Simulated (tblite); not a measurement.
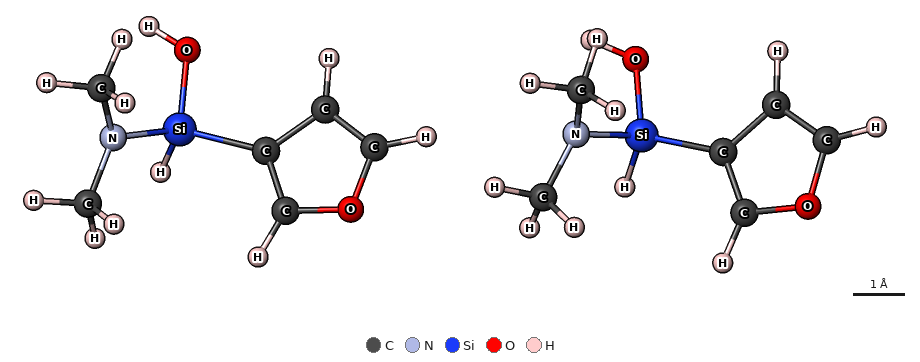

Two geometries of C6H11NO2Si, drawn at one scale. One is the start of a relaxation, the other its converged end. A ball-and-stick model, seen at a tilt.

Computed with tblite 0.8.0, GFN2-xTB geometry optimisation, gas phase. 

Q: Which geometry has the lower energy?

A: The left one is the relaxed one. An H atom moves most after the best rigid fit: 0.64 Å. Largest moves by element: H 0.64 Å, O 0.52 Å, C 0.39 Å, Si 0.21 Å, N 0.16 Å. Some distances before and after: C–N 1.483 → 1.444 Å, C–Si 1.839 → 1.875 Å, O–Si 1.655 → 1.628 Å, C–O 1.369 → 1.343 Å. Among the angles between lasting bonds that change: O–Si–C 114.3° → 103.1°, Si–O–H 112.2° → 119.5°, N–Si–O 102.1° → 109.1°. Among other motions, torsion angles change about O–Si by about 30°. The energy falls by 0.290 eV in 149 geometry steps. Cost: 2.4 s on 1 thread of Arm Neoverse N1 (shared host).
